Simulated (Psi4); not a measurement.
# GaH3F− (SMILES [H][Ga-]([H])([H])[F]): CAM-B3LYP/6-31G(d) (density fitting with cc-pvqz-jkfit, spherical functions, sweep point 5)

What is the vertical ionisation energy of GaH3F− at CAM-B3LYP/6-31G* (density fitting with cc-pvqz-jkfit, spherical functions, sweep point 5)? 

The results are computed with Psi4 1.11.

4 further runs of the same task are left out: 2 for a known fault of the program, 2 set aside as unsound or not needed.

### Step 1. Starting point

The species is GaH3F− (5 atoms), meant as a singlet with charge -1. SMILES: `[H][Ga-]([H])([H])[F]`. Geometry: a GFN2-xTB relaxation, a rough one for these elements and not checked as a minimum.

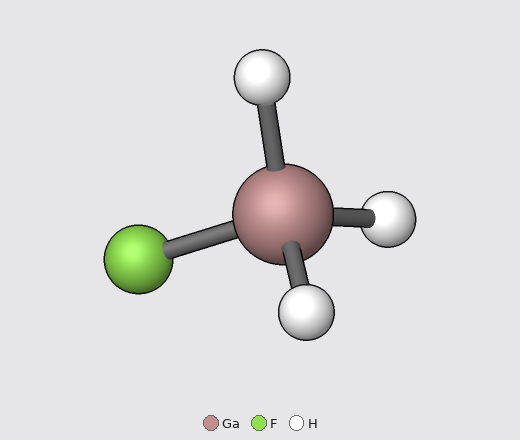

The structure, seen from a chosen angle (gallium pink, fluorine green, hydrogen white).

### Step 2. A single-point energy at CAM-B3LYP/6-31G(d) (density fitting with cc-pvqz-jkfit, spherical functions, sweep point 5)

calc.dat

```
memory 1600 mb

molecule molecule1 {
  -1 1
  Ga    -0.001630     0.000950    -0.092090
  F      0.012090    -0.018880     1.687450
  H      1.487040     0.011700    -0.540050
  H     -0.751680     1.294240    -0.514180
  H     -0.745820    -1.288010    -0.541120
  units angstrom
  symmetry c1
}

set {
  basis 6-31G*
  puream true
  scf_type df
  dft_radial_points 99
  dft_spherical_points 590
  df_basis_scf cc-pvqz-jkfit
}

e_tot, wfn = energy('cam-b3lyp', return_wfn=True)
```

Started as:

```bash
$ psi4 -n 1 calc.dat calc.out
```

calc.out:

```text
[...]
  Running in c1 symmetry.
[...]
  Nuclear repulsion =  120.580453360537604
[...]
  Multiplicity = 1
[...]
  Nalpha       = 22
  Nbeta        = 22
[...]
    Number of basis functions: 52
[...]
   @DF-RKS iter   1: -2024.36509572251543   -1.74124e+00   5.66384e-02 ADIIS/DIIS
[...]
   @DF-RKS iter   9: -2026.36214984645289   -5.95771e-08   8.58887e-07 DIIS
[...]
    Orbital Energies [Eh]
    ---------------------
    Doubly Occupied:
       1A   -372.365363     2A    -45.755649     3A    -40.512083
       4A    -40.512080     5A    -40.511557     6A    -24.452604
       7A     -5.338726     8A     -3.622001     9A     -3.621934
      10A     -3.621927    11A     -0.938438    12A     -0.658754
      13A     -0.658728    14A     -0.653555    15A     -0.653540
      16A     -0.653522    17A     -0.317031    18A     -0.201762
      19A     -0.201732    20A     -0.196870    21A     -0.117859
      22A     -0.117649
[...]
  @DF-RKS Final Energy: -2026.36214984645289
   => Energetics <=
    Nuclear Repulsion Energy =            120.5804533605376037
    One-Electron Energy =               -3076.1035620159591417
    Two-Electron Energy =                 996.4670783640962100
    DFT Exchange-Correlation Energy =     -67.3061195551279638
    Empirical Dispersion Energy =           0.0000000000000000
    VV10 Nonlocal Energy =                  0.0000000000000000
    Total Energy =                      -2026.3621498464528941
[...]
 Multipole Moments:
 ------------------------------------------------------------------------------------
     Multipole            Electronic (a.u.)      Nuclear  (a.u.)        Total (a.u.)
 ------------------------------------------------------------------------------------
 L = 1.  Multiply by 2.5417464519 to convert [e a0] to [Debye]
 Dipole X            :          0.0005836           -0.0050553           -0.0044718
 Dipole Y            :         -0.0125474            0.0142607            0.0017133
 Dipole Z            :          1.1350250           -1.2459248           -0.1108998
 Magnitude           :                                                    0.1110032
[...]
```

Wall time 5.7 s (1 thread of Intel Xeon 6975P-C (Granite Rapids), shared host); peak memory 0.6 GiB.

### Step 3. Doublet neutral GaH3F

input.inp

```
memory 1.6 GB

molecule m {
  0 2
  Ga    -0.001630     0.000950    -0.092090
  F      0.012090    -0.018880     1.687450
  H      1.487040     0.011700    -0.540050
  H     -0.751680     1.294240    -0.514180
  H     -0.745820    -1.288010    -0.541120
  units angstrom
  symmetry c1
}

set {
  basis                6-31G*
  reference            uks
  puream               true
  scf_type             df
  dft_radial_points    99
  dft_spherical_points 590
  df_basis_scf         cc-pvqz-jkfit
  maxiter              150
}

energy('cam-b3lyp')
print_variables()
```

Started as:

```bash
$ psi4 -i input.inp -o input.out -n 1
```

input.out:

```text
[...]
  Running in c1 symmetry.
[...]
  Nuclear repulsion =  120.580453360537604
[...]
  Multiplicity = 2
[...]
  Nalpha       = 22
  Nbeta        = 21
[...]
    Number of basis functions: 52
[...]
   @DF-UKS iter   1: -2024.29366065968156   -1.66981e+00   5.63845e-02 DIIS/ADIIS
[...]
   @DF-UKS iter  12: -2026.19937044361200   -1.48750e-08   5.10888e-07 DIIS
[...]
   @S^2 Observed:                7.622564917E-01
[...]
    Orbital Energies [Eh]
    ---------------------
    Alpha Occupied:
       1A   -372.646272     2A    -46.037078     3A    -40.795155
       4A    -40.792523     5A    -40.792244     6A    -24.732269
       7A     -5.619078     8A     -3.907144     9A     -3.900306
      10A     -3.899146    11A     -1.208746    12A     -0.944697
      13A     -0.938232    14A     -0.935791    15A     -0.930831
      16A     -0.929428    17A     -0.601743    18A     -0.489248
      19A     -0.464966    20A     -0.459854    21A     -0.421163
      22A     -0.375355
    Alpha Virtual:
      23A      0.041700    24A      0.089377    25A      0.098075
[...]
  @DF-UKS Final Energy: -2026.19937044361200
   => Energetics <=
    Nuclear Repulsion Energy =            120.5804533605376037
    One-Electron Energy =               -3064.2513344723142836
    Two-Electron Energy =                 984.5721483962423690
    DFT Exchange-Correlation Energy =     -67.1006377280776718
    Empirical Dispersion Energy =           0.0000000000000000
    VV10 Nonlocal Energy =                  0.0000000000000000
    Total Energy =                      -2026.1993704436119970
[...]
 Multipole Moments:
 ------------------------------------------------------------------------------------
     Multipole            Electronic (a.u.)      Nuclear  (a.u.)        Total (a.u.)
 ------------------------------------------------------------------------------------
 L = 1.  Multiply by 2.5417464519 to convert [e a0] to [Debye]
 Dipole X            :          0.4852185           -0.0050553            0.4801632
 Dipole Y            :          0.0286093            0.0142607            0.0428700
 Dipole Z            :          0.3958495           -1.2459248           -0.8500753
 Magnitude           :                                                    0.9772526
[...]
```

It took 12 s on 1 thread of Intel Xeon 6975P-C (Granite Rapids), shared host; peak memory 0.61 GiB.

### Step 4. What came out

At CAM-B3LYP/6-31G* (density fitting with cc-pvqz-jkfit, spherical functions, sweep point 5):

| quantity | value |
| --- | --- |
| singlet GaH3F−: total energy | -2026.36215 Eh |
| singlet GaH3F−: HOMO energy | -3.20 eV |
| singlet GaH3F−: LUMO energy | 6.46 eV |
| singlet GaH3F−: HOMO–LUMO gap (to an unbound level, set by the basis) | 9.66 eV |
| doublet neutral GaH3F: total energy | -2026.19937 Eh |
| doublet neutral GaH3F: dipole moment | 2.48 D |
| doublet neutral GaH3F: HOMO energy (highest over α and β) | -9.51 eV |
| doublet neutral GaH3F: LUMO energy (lowest over α and β) | -5.67 eV |
| doublet neutral GaH3F: ⟨S²⟩ | 0.762 |
| vertical detachment energy (to the doublet neutral) | 4.429 eV |

**Reading.** Removing an electron at fixed nuclei costs 4.43 eV (427 kJ/mol). The negative HOMO energy of the first species, 3.20 eV, lies 1.23 eV below that difference.
